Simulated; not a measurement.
**Nudged elastic band of C$_{3}$H$_{6}$Cl$_{2}$Si (part 1 of 2)**

C$_{3}$H$_{6}$Cl$_{2}$Si, computed with RKS PBE/def2-SVP.

It belongs to a series of runs on one base structure; here: band between the two ends. Figures and captions count atoms from 1; the log counts them from 0 in places.

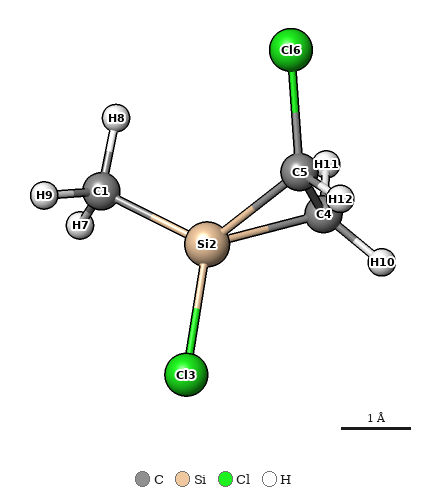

Figure 1. The structure as given in the input (ball-and-stick view, seen at a tilt; atoms are numbered from 1 in the order of the input). Bond lengths as drawn: Cl–Si 2.08 Å, C–C 1.56 Å, C–Cl 1.79 Å, C–H 1.10 to 1.11 Å and C–Si 1.87 Å.

Input:
```yaml
crystal:
  periodic: [false, false, false]
  atoms:
    - { symbol: C, position_ang: [-0.873155, -0.884533, 1.420364] }
    - { symbol: Si, position_ang: [0.528912, -0.107304, 0.462866] }
    - { symbol: Cl, position_ang: [2.325532, -0.040553, 1.513051] }
    - { symbol: C, position_ang: [0.587104, -0.156066, -1.400625] }
    - { symbol: C, position_ang: [0.20806, 1.233214, -0.801471] }
    - { symbol: Cl, position_ang: [-1.437022, 1.851153, -1.142591] }
    - { symbol: H, position_ang: [-0.73265, -1.977183, 1.536308] }
    - { symbol: H, position_ang: [-1.815018, -0.692326, 0.868296] }
    - { symbol: H, position_ang: [-0.953544, -0.429631, 2.427472] }
    - { symbol: H, position_ang: [1.523292, -0.192065, -1.985101] }
    - { symbol: H, position_ang: [-0.240266, -0.689773, -1.903311] }
    - { symbol: H, position_ang: [0.955557, 2.029668, -0.961158] }
basis:
  gaussian: { orbitals: def2-SVP }
hamiltonian:
  xc: pbe
neb:
  order_check: false
  images: 6
  f_tol: 0.05
  max_iterations: 60
  climbing: false
  final_atoms:
    - { symbol: C, position_ang: [-0.8833415, -1.00287196, 1.2211406] }
    - { symbol: Si, position_ang: [0.59192696, 0.07186313, 0.77636585] }
    - { symbol: Cl, position_ang: [2.34245563, -0.8619963, 1.45765755] }
    - { symbol: C, position_ang: [0.7944032, 0.2757617, -1.08494537] }
    - { symbol: C, position_ang: [-0.02815016, 0.9847953, -1.8783007] }
    - { symbol: Cl, position_ang: [-1.43796859, 1.82830902, -1.28254073] }
    - { symbol: H, position_ang: [-0.78570763, -2.00916006, 0.76759865] }
    - { symbol: H, position_ang: [-1.81384808, -0.5327294, 0.84270583] }
    - { symbol: H, position_ang: [-0.96461525, -1.11806813, 2.32066263] }
    - { symbol: H, position_ang: [1.64979359, -0.2112242, -1.58701585] }
    - { symbol: H, position_ang: [0.51491154, 1.4125179, 1.44743808] }
    - { symbol: H, position_ang: [0.09694231, 1.10740399, -2.96666653] }
  initial_path:
    images:
      - { positions_ang: [[-0.873155, -0.884533, 1.420364], [0.528912, -0.107304, 0.462866], [2.325532, -0.040553, 1.513051], [0.587104, -0.156066, -1.400625], [0.20806, 1.233214, -0.801471], [-1.437022, 1.851153, -1.142591], [-0.73265, -1.977183, 1.536308], [-1.815018, -0.692326, 0.868296], [-0.953544, -0.429631, 2.427472], [1.523292, -0.192065, -1.985101], [-0.240266, -0.689773, -1.903311], [0.955557, 2.029668, -0.961158]] }
      - { positions_ang: [[-0.84447, -0.90350553, 1.37509964], [0.47294626, 0.03866598, 0.51454334], [2.29300336, -0.01130176, 1.4554274], [0.60902329, -0.18224768, -1.43908098], [0.22061655, 1.18140331, -0.86085647], [-1.40025475, 1.81997515, -1.24563125], [-0.65849273, -1.95514765, 1.36247608], [-1.81000252, -0.70242679, 0.86554576], [-0.93090558, -0.56259955, 2.41381993], [1.54912532, -0.3124205, -1.83068144], [-0.38859512, -0.44443362, -1.5491903], [0.96480793, 1.97863963, -1.02737171]] }
      - { positions_ang: [[-0.815785, -0.92247805, 1.32983528], [0.41698052, 0.18463596, 0.56622069], [2.26047472, 0.01794948, 1.3978038], [0.63094257, -0.20842935, -1.47753697], [0.23317311, 1.12959261, -0.92024193], [-1.36348751, 1.7887973, -1.34867151], [-0.58433547, -1.93311231, 1.18864415], [-1.80498703, -0.71252758, 0.86279552], [-0.90826715, -0.69556809, 2.40016786], [1.57495863, -0.432776, -1.67626187], [-0.53692424, -0.19909423, -1.19506959], [0.97405886, 1.92761127, -1.09358543]] }
      - { positions_ang: [[-0.78710001, -0.94145058, 1.28457093], [0.36101478, 0.33060594, 0.61789803], [2.22794608, 0.04720072, 1.3401802], [0.65286186, -0.23461103, -1.51599295], [0.24572966, 1.07778192, -0.9796274], [-1.32672026, 1.75761945, -1.45171176], [-0.5101782, -1.91107696, 1.01481223], [-1.79997155, -0.72262837, 0.86004528], [-0.88562873, -0.82853664, 2.3865158], [1.60079195, -0.55313149, -1.52184231], [-0.68525336, 0.04624515, -0.84094889], [0.98330979, 1.8765829, -1.15979914]] }
      - { positions_ang: [[-0.78855522, -0.95835614, 1.25611044], [0.37001691, 0.35620124, 0.66268372], [2.23036374, -0.07014832, 1.33226685], [0.68247603, -0.17292135, -1.47089586], [0.21198535, 1.04229354, -1.13346021], [-1.32685549, 1.75435602, -1.47170458], [-0.51775786, -1.91564512, 0.90499661], [-1.79980442, -0.69982886, 0.85638954], [-0.88721034, -0.9268848, 2.37125731], [1.61886361, -0.55586852, -1.464973], [-0.57737086, 0.34657242, -0.36227045], [0.86065054, 1.7448309, -1.44630036]] }
      - { positions_ang: [[-0.82015065, -0.97319475, 1.24445383], [0.44398693, 0.26142187, 0.70057777], [2.2677277, -0.33409765, 1.37406375], [0.71978509, -0.02336034, -1.3422457], [0.13194018, 1.02312746, -1.38174038], [-1.36389319, 1.77900702, -1.40864996], [-0.60707445, -1.94681676, 0.85919729], [-1.80448564, -0.64412904, 0.8518283], [-0.91301198, -0.99061258, 2.35439242], [1.6291736, -0.44098708, -1.50565395], [-0.21327673, 0.70188758, 0.24096572], [0.60608113, 1.53235526, -1.95308909]] }
      - { positions_ang: [[-0.85174607, -0.98803335, 1.23279721], [0.51795694, 0.1666425, 0.73847181], [2.30509166, -0.59804697, 1.41586065], [0.75709414, 0.12620068, -1.21359553], [0.05189501, 1.00396138, -1.63002054], [-1.40093089, 1.80365802, -1.34559535], [-0.69639104, -1.97798841, 0.81339797], [-1.80916686, -0.58842922, 0.84726706], [-0.93881361, -1.05434036, 2.33752753], [1.6394836, -0.32610564, -1.5463349], [0.15081741, 1.05720274, 0.8442019], [0.35151172, 1.31987963, -2.45987781]] }
      - { positions_ang: [[-0.8833415, -1.00287196, 1.2211406], [0.59192696, 0.07186313, 0.77636585], [2.34245563, -0.8619963, 1.45765755], [0.7944032, 0.2757617, -1.08494537], [-0.02815016, 0.9847953, -1.8783007], [-1.43796859, 1.82830902, -1.28254073], [-0.78570763, -2.00916006, 0.76759865], [-1.81384808, -0.5327294, 0.84270583], [-0.96461525, -1.11806813, 2.32066263], [1.64979359, -0.2112242, -1.58701585], [0.51491154, 1.4125179, 1.44743808], [0.09694231, 1.10740399, -2.96666653]] }
```

Run as:
```bash
dft run input.yaml --threads 2 --pin off --max-ram 3072MiB --backend cpu --events-out ev --progress --plain --runs-dir out
```

The program's output:
```
Engine: dft, x86_64-unknown-linux-gnu
Functional definition: PBE
  parameter kappa = 0.804
  parameter beta = 0.06672455060314922
  exchange = pbe_x(kappa = kappa, mu = beta*pi^2/3)
  correlation = pbe_c(beta = beta)
1408 factors; their error is unknown
mean field evaluation 1: about -36086.4331 eV, gradient 7.6e1 eV
mean field evaluation 2: about -36051.1874 eV, gradient 1.3e2 eV
mean field evaluation 4: about -36100.8046 eV, gradient 1.2e1 eV
mean field evaluation 8: about -36101.1800 eV, gradient 2.9e-1 eV
mean field evaluation 16: about -36101.0907 eV, gradient 4.9e-4 eV
mean field -36101.09069311 eV, -1326.6906127737 hartree, gradient 6.6e-5 eV, S^2 0.000000; 0 other end points of the search recorded, 0 dependent functions left out
the calculation of the forces begins
reference -36101.09073045 eV, -1326.6906141458 hartree; 36, 36 occupied and 90, 90 virtual orbitals, 1408 factors
1408 factors; their error is unknown
mean field evaluation 32: about -36101.5848 eV, gradient 3.6e-3 eV
mean field -36101.58477118 eV, -1326.7087698077 hartree, gradient 3.4e-5 eV, S^2 0.000000; 0 other end points of the search recorded, 0 dependent functions left out
[... from here on the field's lines of each further geometry are left out, up to the last ...]
NEB iter   1: max|band force component| = 3.053e1 eV/Å  barrier→ = 15.8251 eV  barrier← = 16.3192 eV  Δτ_max = 0.2000 Å  (269 SCF iters)
NEB iter   2: max|band force component| = 1.015e1 eV/Å  barrier→ = 6.9768 eV  barrier← = 7.4709 eV  Δτ_max = 0.2000 Å  (216 SCF iters)
NEB iter   3: max|band force component| = 5.270e0 eV/Å  barrier→ = 5.2665 eV  barrier← = 5.7606 eV  Δτ_max = 0.2000 Å  (213 SCF iters)
NEB iter   4: max|band force component| = 4.850e0 eV/Å  barrier→ = 4.3798 eV  barrier← = 4.8739 eV  Δτ_max = 0.1015 Å  (199 SCF iters)
NEB iter   5: max|band force component| = 1.516e0 eV/Å  barrier→ = 3.7074 eV  barrier← = 4.2015 eV  Δτ_max = 0.2000 Å  (191 SCF iters)
NEB iter   6: max|band force component| = 2.391e0 eV/Å  barrier→ = 4.1290 eV  barrier← = 4.6231 eV  Δτ_max = 0.1008 Å  (194 SCF iters)
NEB iter   7: max|band force component| = 1.372e0 eV/Å  barrier→ = 3.9541 eV  barrier← = 4.4481 eV  Δτ_max = 0.2000 Å  (189 SCF iters)
NEB iter   8: max|band force component| = 1.508e0 eV/Å  barrier→ = 3.6501 eV  barrier← = 4.1442 eV  Δτ_max = 0.2000 Å  (184 SCF iters)
NEB iter   9: max|band force component| = 1.262e0 eV/Å  barrier→ = 3.3284 eV  barrier← = 3.8224 eV  Δτ_max = 0.2000 Å  (196 SCF iters)
NEB iter  10: max|band force component| = 2.079e0 eV/Å  barrier→ = 3.1594 eV  barrier← = 3.6535 eV  Δτ_max = 0.1005 Å  (196 SCF iters)
NEB iter  11: max|band force component| = 1.059e0 eV/Å  barrier→ = 2.9793 eV  barrier← = 3.4734 eV  Δτ_max = 0.2000 Å  (185 SCF iters)
NEB iter  12: max|band force component| = 8.984e-1 eV/Å  barrier→ = 2.9140 eV  barrier← = 3.4081 eV  Δτ_max = 0.2000 Å  (181 SCF iters)
NEB iter  13: max|band force component| = 4.513e-1 eV/Å  barrier→ = 2.9526 eV  barrier← = 3.4467 eV  Δτ_max = 0.1960 Å  (182 SCF iters)
NEB iter  14: max|band force component| = 4.953e-1 eV/Å  barrier→ = 3.0087 eV  barrier← = 3.5028 eV  Δτ_max = 0.1014 Å  (191 SCF iters)
NEB iter  15: max|band force component| = 7.807e-1 eV/Å  barrier→ = 2.9922 eV  barrier← = 3.4863 eV  Δτ_max = 0.0502 Å  (191 SCF iters)
NEB iter  16: max|band force component| = 8.363e-1 eV/Å  barrier→ = 2.9451 eV  barrier← = 3.4392 eV  Δτ_max = 0.0250 Å  (197 SCF iters)
NEB iter  17: max|band force component| = 1.068e0 eV/Å  barrier→ = 2.8945 eV  barrier← = 3.3886 eV  Δτ_max = 0.0250 Å  (201 SCF iters)
NEB iter  18: max|band force component| = 1.270e0 eV/Å  barrier→ = 2.8688 eV  barrier← = 3.3629 eV  Δτ_max = 0.0457 Å  (177 SCF iters)
NEB iter  19: max|band force component| = 2.104e0 eV/Å  barrier→ = 1.9828 eV  barrier← = 2.4768 eV  Δτ_max = 0.0227 Å  (197 SCF iters)
NEB iter  20: max|band force component| = 1.743e0 eV/Å  barrier→ = 1.8855 eV  barrier← = 2.3795 eV  Δτ_max = 0.0460 Å  (169 SCF iters)
NEB iter  21: max|band force component| = 9.846e-1 eV/Å  barrier→ = 1.6795 eV  barrier← = 2.1736 eV  Δτ_max = 0.0706 Å  (175 SCF iters)
NEB iter  22: max|band force component| = 1.227e0 eV/Å  barrier→ = 1.5764 eV  barrier← = 2.0705 eV  Δτ_max = 0.0920 Å  (188 SCF iters)
NEB iter  23: max|band force component| = 6.940e-1 eV/Å  barrier→ = 1.3922 eV  barrier← = 1.8863 eV  Δτ_max = 0.0890 Å  (184 SCF iters)
NEB iter  24: max|band force component| = 9.576e-1 eV/Å  barrier→ = 1.3979 eV  barrier← = 1.8919 eV  Δτ_max = 0.0459 Å  (185 SCF iters)
NEB iter  25: max|band force component| = 4.444e-1 eV/Å  barrier→ = 1.3528 eV  barrier← = 1.8469 eV  Δτ_max = 0.0913 Å  (180 SCF iters)
NEB iter  26: max|band force component| = 3.235e-1 eV/Å  barrier→ = 1.3347 eV  barrier← = 1.8288 eV  Δτ_max = 0.0917 Å  (187 SCF iters)
NEB iter  27: max|band force component| = 2.399e-1 eV/Å  barrier→ = 1.3725 eV  barrier← = 1.8665 eV  Δτ_max = 0.0920 Å  (184 SCF iters)
NEB iter  28: max|band force component| = 1.459e-1 eV/Å  barrier→ = 1.4038 eV  barrier← = 1.8979 eV  Δτ_max = 0.0917 Å  (185 SCF iters)
NEB iter  29: max|band force component| = 3.737e-1 eV/Å  barrier→ = 1.5072 eV  barrier← = 2.0013 eV  Δτ_max = 0.0456 Å  (183 SCF iters)
NEB iter  30: max|band force component| = 1.189e-1 eV/Å  barrier→ = 1.4776 eV  barrier← = 1.9716 eV  Δτ_max = 0.0930 Å  (188 SCF iters)
NEB iter  31: max|band force component| = 1.131e0 eV/Å  barrier→ = 1.4673 eV  barrier← = 1.9614 eV  Δτ_max = 0.0462 Å  (190 SCF iters)
NEB iter  32: max|band force component| = 3.402e-1 eV/Å  barrier→ = 1.4910 eV  barrier← = 1.9850 eV  Δτ_max = 0.0708 Å  (174 SCF iters)
NEB iter  33: max|band force component| = 8.218e-2 eV/Å  barrier→ = 1.5179 eV  barrier← = 2.0120 eV  Δτ_max = 0.0752 Å  (184 SCF iters)
NEB iter  34: max|band force component| = 7.881e-2 eV/Å  barrier→ = 1.5375 eV  barrier← = 2.0316 eV  Δτ_max = 0.0919 Å  (188 SCF iters)
NEB iter  35: max|band force component| = 9.044e-2 eV/Å  barrier→ = 1.5672 eV  barrier← = 2.0613 eV  Δτ_max = 0.0459 Å  (186 SCF iters)
NEB iter  36: max|band force component| = 8.127e-2 eV/Å  barrier→ = 1.5699 eV  barrier← = 2.0640 eV  Δτ_max = 0.0458 Å  (175 SCF iters)
NEB iter  37: max|band force component| = 7.850e-2 eV/Å  barrier→ = 1.5507 eV  barrier← = 2.0448 eV  Δτ_max = 0.0127 Å  (190 SCF iters)
NEB iter  38: max|band force component| = 5.120e-2 eV/Å  barrier→ = 1.5497 eV  barrier← = 2.0438 eV  Δτ_max = 0.0111 Å  (166 SCF iters)
the calculation of the forces begins
reference -36101.54778628 eV, -1326.7074106378 hartree; 36, 36 occupied and 90, 90 virtual orbitals, 1408 factors
1408 factors; their error is unknown
mean field evaluation 1888: about -36098.4912 eV, gradient 2.0e1 eV
mean field -36099.54579554 eV, -1326.6338388352 hartree, gradient 1.4e-5 eV, S^2 0.000000; 1 other end points of the search recorded, 0 dependent functions left out
the calculation of the forces begins
reference -36099.54583156 eV, -1326.6338401589 hartree; 36, 36 occupied and 90, 90 virtual orbitals, 1408 factors
NEB iter  39: max|band force component| = 2.814e-2 eV/Å  barrier→ = 1.5449 eV  barrier← = 2.0390 eV  Δτ_max = 0.0000 Å  (347 SCF iters)
```

Run time: the PBE/def2-SVP path search behind this (12 atoms in its input) took 7.6 min of wall time on 2 threads of Intel Xeon Platinum 8488C (Sapphire Rapids), with a peak memory of 0.2 GiB. The host was shared, and the program was a development build.
